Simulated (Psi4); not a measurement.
**Geometry relaxation of ZrO$_{2}$ (part 1 of 4)**

The run: geometry relaxation of ZrO$_{2}$, SMILES [O]=[Zr]=[O]. Method and program: SVWN-RPA/3-21G, RKS (Psi4 1.11).

The geometry comes from this level: PBE0-D4/def2-TZVP.

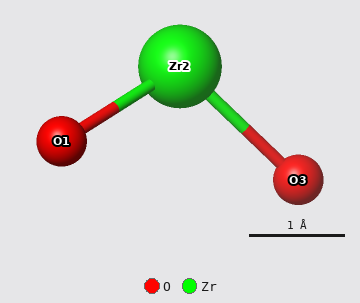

The input geometry (ball-and-stick view, seen at a tilt; atoms are numbered from 1 in the order of the input). Sticks mark near contacts. Bond lengths as drawn: O–Zr 1.76 Å.

## Input file (calc.inp)
```
memory 1.6 GB

molecule system {
  0 1
  O
  Zr 1 r2
  O 2 r3 1 a3

  r2 = 1.76137
  r3 = 1.761356
  a3 = 107.92594
}

set {
  basis 3-21G
  geom_maxiter 60
  scf_type pk
}

opt("svwn")
print_variables()
```

Machine: 1 thread of Intel Xeon @ 2.50GHz (Skylake/Cascade Lake), 64 GiB of memory available, shared host.

Launched with:
```bash
psi4 -i calc.inp -o calc.out -n 1
```

## Log
```
Psi4 1.11 release

gradient() will perform analytic gradient computation.

   => Loading Basis Set <=

    Name: 3-21G
    Role: ORBITAL
    Keyword: BASIS

         ---------------------------------------------------------
                                   SCF
                              RKS Reference
                        1 Threads,   1525 MiB Core
         ---------------------------------------------------------

  ==> Geometry <==

    Molecular point group: cs
    Full point group: Cs

    Geometry (in Angstrom), charge = 0, multiplicity = 1:

       Center              X                  Y                   Z               Mass
    ------------   -----------------  -----------------  -----------------  -----------------
         O           -0.219904028882     1.601381287255     0.000000000000    15.994914619570
         ZR          -0.219904028882    -0.159988712745     0.000000000000    89.904697700000
         O            1.455947215723    -0.702111913405     0.000000000000    15.994914619570

  Running in cs symmetry.

  Rotational constants: A =      0.66539  B =      0.25976  C =      0.18683 [cm^-1]
  Rotational constants: A =  19948.02307  B =   7787.54166  C =   5600.96981 [MHz]
  Nuclear repulsion =  204.168260848973375

  Charge       = 0
  Multiplicity = 1
  Electrons    = 56
  Nalpha       = 28
  Nbeta        = 28

  ==> Algorithm <==

  SCF Algorithm Type is PK.
  DIIS enabled.
  MOM disabled.
  Fractional occupation disabled.
  Guess Type is SAD.
  Energy threshold   = 1.00e-08
  Density threshold  = 1.00e-08
  Integral threshold = 1.00e-12

  ==> Primary Basis <==

  Basis Set: 3-21G
    Blend: 3-21G
    Number of shells: 24
    Number of basis functions: 57
    Number of Cartesian functions: 57
    Spherical Harmonics?: false
    Max angular momentum: 2

  ==> DFT Potential <==

   => LibXC <=

    Version 7.1.2

   => Composite Functional: SVWN <=

    Slater exchange
    Vosko, Wilk & Nusair (VWN5_RPA)

    Deriv               =              1
    GGA                 =          FALSE
    Meta                =          FALSE

    Exchange Hybrid     =          FALSE
    MP2 Hybrid          =          FALSE

   => Exchange Functionals <=

    1.0000         XC_LDA_X

   => Correlation Functionals <=

    1.0000   XC_LDA_C_VWN_RPA

   => LibXC Density Thresholds  <==

    XC_LDA_C_VWN_RPA:  1.00E-15
    XC_LDA_X:  1.00E-15

   => Molecular Quadrature <=

    Radial Scheme          =       TREUTLER
    Pruning Scheme         =           NONE
    Nuclear Scheme         =       TREUTLER

    Blocking Scheme        =         OCTREE
    BS radius alpha        =              1
    Pruning alpha          =              1
    Radial Points          =             75
    Spherical Points       =            302
    Total Points           =          66127
    Total Blocks           =            573
    Max Points             =            256
    Max Functions          =             55
    Weights Tolerance      =       1.00E-15

  ==> Integral Setup <==

  Using in-core PK algorithm.
   Calculation information:
      Number of atoms:                   3
      Number of AO shells:              24
      Number of primitives:             51
      Number of atomic orbitals:        57
      Number of basis functions:        57

      Integral cutoff                 1.00e-12
      Number of threads:                 1

  Performing in-core PK
  Using 2734062 doubles for integral storage.
  We computed 39725 shell quartets total.
  Whereas there are 45150 unique shell quartets.

  ==> DiskJK: Disk-Based J/K Matrices <==

    J tasked:                  Yes
    K tasked:                   No
    wK tasked:                  No
    Memory [MiB]:             1124
    Schwarz Cutoff:          1E-12

  Cached 100.0% of DFT collocation blocks in 0.019 [GiB].

  Minimum eigenvalue in the overlap matrix is 1.6082367052E-03.
  Reciprocal condition number of the overlap matrix is 3.3701987867E-04.
    Using symmetric orthogonalization.

  ==> Pre-Iterations <==

  SCF Guess: Superposition of Atomic Densities via on-the-fly atomic UHF (no occupation information).

   -------------------------
    Irrep   Nso     Nmo
   -------------------------
     A'        42      42
     A"        15      15
   -------------------------
    Total      57      57
   -------------------------

  ==> Iterations <==

                        Total Energy        Delta E     RMS |[F,P]|

   @RKS iter SAD: -3668.10132633537160   -3.66810e+03   0.00000e+00
   @RKS iter   1: -3669.59413492578551   -1.49281e+00   2.53603e-02 DIIS/ADIIS
   @RKS iter   2: -3657.86694076022968    1.17272e+01   9.02917e-02 DIIS/ADIIS
   @RKS iter   3: -3667.98901941369695   -1.01221e+01   4.58569e-02 DIIS/ADIIS
   @RKS iter   4: -3670.00109578070487   -2.01208e+00   7.27731e-03 DIIS/ADIIS
   @RKS iter   5: -3670.02423208456230   -2.31363e-02   3.97291e-03 DIIS/ADIIS
   @RKS iter   6: -3670.03687596060945   -1.26439e-02   6.25249e-04 DIIS/ADIIS
   @RKS iter   7: -3670.03714635121241   -2.70391e-04   1.36772e-04 DIIS/ADIIS
   @RKS iter   8: -3670.03714566574627    6.85466e-07   1.51617e-04 DIIS/ADIIS
   @RKS iter   9: -3670.03716394135790   -1.82756e-05   2.70241e-05 DIIS
   @RKS iter  10: -3670.03716454887581   -6.07518e-07   4.57180e-06 DIIS
   @RKS iter  11: -3670.03716456809207   -1.92163e-08   2.27823e-07 DIIS
   @RKS iter  12: -3670.03716456814936   -5.72982e-11   4.46839e-09 DIIS
  Energy and wave function converged.

  ==> Post-Iterations <==

   Electrons on quadrature grid:
      Ntotal   =   55.9999268205 ; deviation = -7.318e-05

    Orbital Energies [Eh]
    ---------------------

    Doubly Occupied:

       1Ap  -635.518540     2Ap   -87.102531     3Ap   -79.609104
       4Ap   -79.608234     1App  -79.608039     5Ap   -18.467827
       6Ap   -18.467656     7Ap   -14.302303     8Ap   -11.397861
       9Ap   -11.395160     2App  -11.394728    10Ap    -6.614363
      11Ap    -6.613573     3App   -6.613485     4App   -6.611533
      12Ap    -6.611420    13Ap    -1.876081    14Ap    -1.142676
      15Ap    -1.124570     5App   -1.102853    16Ap    -0.737621
      17Ap    -0.719749    18Ap    -0.283439    19Ap    -0.275058
       6App   -0.270709     7App   -0.254273    20Ap    -0.231912
      21Ap    -0.192797

    Virtual:

      22Ap    -0.128742     8App   -0.084286    23Ap    -0.071983
       9App   -0.013999    10App    0.002072    24Ap     0.006145
      25Ap     0.020282    26Ap     0.033978    27Ap     0.048785
      28Ap     0.088568    11App    0.095083    29Ap     0.185387
      30Ap     0.226137    31Ap     0.376897    32Ap     0.660334
      12App    0.672573    33Ap     0.684699    13App    0.690343
      34Ap     0.721767    35Ap     1.418922    14App    1.449596
      15App    1.479958    36Ap     1.535497    37Ap     1.537769
      38Ap     1.581128    39Ap     2.020646    40Ap     2.652642
      41Ap     2.761076    42Ap    99.348775

    Final Occupation by Irrep:
             Ap   App
    DOCC [    21,    7 ]
    NA   [    21,    7 ]
    NB   [    21,    7 ]

  @RKS Final Energy: -3670.03716456814936

   => Energetics <=

    Nuclear Repulsion Energy =            204.1682608489733752
    One-Electron Energy =               -5487.1553624850766937
    Two-Electron Energy =                1738.1682870790900779
    DFT Exchange-Correlation Energy =    -125.2183500111365220
    Empirical Dispersion Energy =           0.0000000000000000
    VV10 Nonlocal Energy =                  0.0000000000000000
    Total Energy =                      -3670.0371645681493646

Computation Completed

Properties will be evaluated at   0.000000,   0.000000,   0.000000 [a0]

Properties computed using the SCF density matrix

 Multipole Moments:

 ------------------------------------------------------------------------------------
     Multipole            Electronic (a.u.)      Nuclear  (a.u.)        Total (a.u.)
 ------------------------------------------------------------------------------------

 L = 1.  Multiply by 2.5417464519 to convert [e a0] to [Debye]
 Dipole X            :         -4.0583843            2.0639293           -1.9944550
 Dipole Y            :         -2.9526464            1.5015886           -1.4510578
 Dipole Z            :          0.0000000            0.0000000            0.0000000
 Magnitude           :                                                    2.4664589

 ------------------------------------------------------------------------------------

	total time  =          2 seconds =       0.03 minutes

         ------------------------------------------------------------
                                   SCF GRAD
         ------------------------------------------------------------

  ==> Geometry <==

    Molecular point group: cs
    Full point group: Cs

    Geometry (in Angstrom), charge = 0, multiplicity = 1:

       Center              X                  Y                   Z               Mass
    ------------   -----------------  -----------------  -----------------  -----------------
         O           -0.219904028882     1.601381287255     0.000000000000    15.994914619570
         ZR          -0.219904028882    -0.159988712745     0.000000000000    89.904697700000
         O            1.455947215723    -0.702111913405     0.000000000000    15.994914619570

  Nuclear repulsion =  204.168260848973375

  ==> Basis Set <==

  Basis Set: 3-21G
    Blend: 3-21G
    Number of shells: 24
    Number of basis functions: 57
    Number of Cartesian functions: 57
    Spherical Harmonics?: false
    Max angular momentum: 2

  ==> DirectJKGrad: Integral-Direct SCF Gradients <==

    Gradient:                    1
    J tasked:                  Yes
    K tasked:                   No
    wK tasked:                  No
    Integrals threads:           1
    Schwarz Cutoff:          1E-12

   => Molecular Quadrature <=

    Radial Scheme          =       TREUTLER
    Pruning Scheme         =           NONE
    Nuclear Scheme         =       TREUTLER

    Blocking Scheme        =         OCTREE
    BS radius alpha        =              1
    Pruning alpha          =              1
    Radial Points          =             75
    Spherical Points       =            302
    Total Points           =          66127
    Total Blocks           =            573
    Max Points             =            256
    Max Functions          =             55
    Weights Tolerance      =       1.00E-15

  -Total Gradient:
     Atom            X                  Y                   Z
    ------   -----------------  -----------------  -----------------
       1       -0.009670590307    -0.004246280520     0.000000000000
       2        0.017172621130     0.012481534334     0.000000000000
       3       -0.007028247052    -0.007890437577     0.000000000000

	total time  =          1 seconds =       0.02 minutes

    			-----------------------------------------

    			 OPTKING 3.0: for geometry optimizations

    			        with contributions from

    			-----------------------------------------

	                            ===> Fragment 1 <==

	 Z (Atomic Numbers)          Masses                          Geom
	       8.000000            15.994915         -0.41555839  3.02617206  0.00000000
	      40.000000            89.904698         -0.41555839 -0.30233485  0.00000000
	       8.000000            15.994915          2.75134149 -1.32679923  0.00000000

	 - Coordinate -           - BOHR/RAD -       - ANG/DEG -
	 R(1,2)           =         3.328507           1.761370
	 R(2,3)           =         3.328480           1.761356
	 B(1,2,3)         =         1.883663         107.925940

	        --- Internal Coordinate Step in ANG or DEG, aJ/ANG or AJ/DEG ---
	-------------------------------------------------------------------------------
	           Coordinate      Previous         Force          Change          New
	           ----------      --------        ------          ------        ------
	               R(1,2)       1.76137        0.03593        0.00773       1.76910
	               R(2,3)       1.76136        0.03603        0.00775       1.76911
	             B(1,2,3)     107.92594       -0.00249       -7.36974     100.55620
	-------------------------------------------------------------------------------

	                                 ==> Convergence Check <==

	Measures of convergence in internal coordinates in au.

	Criteria marked as inactive (o), active & met (*), and active & unmet ( ).

	----------------------------------------------------------------------------------------------~
	   Step    Total Energy     Delta E     Max Force     RMS Force      Max Disp      RMS Disp   ~
	----------------------------------------------------------------------------------------------~
	  Convergence Criteria     1.00e-06 *    3.00e-04 *             o    1.20e-03 *             o~
	----------------------------------------------------------------------------------------------~
	     1   -3670.03716457   -3.67e+03      3.27e-02      1.92e-02 o    1.29e-01      7.52e-02 o  ~
	----------------------------------------------------------------------------------------------

Next Geometry in Ang
	Fragment 1 (Ang)

	    O  -0.1570661796   1.5684598675   0.0000000000
	   Zr  -0.2707686586  -0.1969850051   0.0000000000
	    O   1.4439739961  -0.6321942012   0.0000000000

    Structure for next step:
    Molecular point group: cs
    Full point group: Cs

    Geometry (in Angstrom), charge = 0, multiplicity = 1:

    O
    ZR            1          r2
    O             2          r3      1          a3

    a3        =  100.5561991182
    r2        =    1.7691025555
    r3        =    1.7691097807

gradient() will perform analytic gradient computation.

  ==> Geometry <==

    Molecular point group: cs
    Full point group: Cs

    Geometry (in Angstrom), charge = 0, multiplicity = 1:

       Center              X                  Y                   Z               Mass
    ------------   -----------------  -----------------  -----------------  -----------------
         O           -0.228212515978     1.579490420365     0.000000000000    15.994914619570
         ZR          -0.228212515978    -0.189612135161     0.000000000000    89.904697700000
         O            1.510956297257    -0.513712821838     0.000000000000    15.994914619570

  Running in cs symmetry.

  Rotational constants: A =      0.55898  B =      0.28461  C =      0.18859 [cm^-1]
  Rotational constants: A =  16757.66500  B =   8532.36382  C =   5653.71023 [MHz]
  Nuclear repulsion =  203.882249776748694

  Charge       = 0
  Multiplicity = 1
  Electrons    = 56
  Nalpha       = 28
  Nbeta        = 28

  ==> Algorithm <==

  SCF Algorithm Type is PK.
  DIIS enabled.
  MOM disabled.
  Fractional occupation disabled.
  Guess Type is READ.
  Energy threshold   = 1.00e-08
  Density threshold  = 1.00e-08
  Integral threshold = 1.00e-12

   => Molecular Quadrature <=

    Radial Scheme          =       TREUTLER
    Pruning Scheme         =           NONE
    Nuclear Scheme         =       TREUTLER

    Blocking Scheme        =         OCTREE
    BS radius alpha        =              1
    Pruning alpha          =              1
    Radial Points          =             75
    Spherical Points       =            302
    Total Points           =          66137
    Total Blocks           =            578
    Max Points             =            256
    Max Functions          =             55
    Weights Tolerance      =       1.00E-15

   => Loading Basis Set <=

    Name: 3-21G
    Role: ORBITAL
    Keyword: BASIS

  Reading orbitals from file scr/calc.system.1628479.180.npy, no projection.

  ==> Integral Setup <==

  Using in-core PK algorithm.
   Calculation information:
      Number of atoms:                   3
      Number of AO shells:              24
      Number of primitives:             51
      Number of atomic orbitals:        57
      Number of basis functions:        57

      Integral cutoff                 1.00e-12
      Number of threads:                 1

  Performing in-core PK
  Using 2734062 doubles for integral storage.
  We computed 39835 shell quartets total.
  Whereas there are 45150 unique shell quartets.

  ==> DiskJK: Disk-Based J/K Matrices <==

    J tasked:                  Yes
    K tasked:                   No
    wK tasked:                  No
    Memory [MiB]:             1124
    Schwarz Cutoff:          1E-12

  Cached 100.0% of DFT collocation blocks in 0.019 [GiB].

  Minimum eigenvalue in the overlap matrix is 1.6083569072E-03.
  Reciprocal condition number of the overlap matrix is 3.3733438661E-04.
    Using symmetric orthogonalization.

  ==> Pre-Iterations <==

  SCF Guess: Orbitals guess was supplied from a previous computation.

   -------------------------------------------------------
    Irrep   Nso     Nmo     Nalpha   Nbeta   Ndocc  Nsocc
   -------------------------------------------------------
     A'        42      42      21      21      21       0
     A"        15      15       7       7       7       0
   -------------------------------------------------------
    Total      57      57      28      28      28       0
   -------------------------------------------------------

  ==> Iterations <==

                        Total Energy        Delta E     RMS |[F,P]|
```

Cost: the Psi4 run behind this (3 atoms in its input) needed 14 s on one thread of Intel Xeon Platinum 8259CL (Skylake/Cascade Lake). The machine was shared with other jobs, which can slow a run.
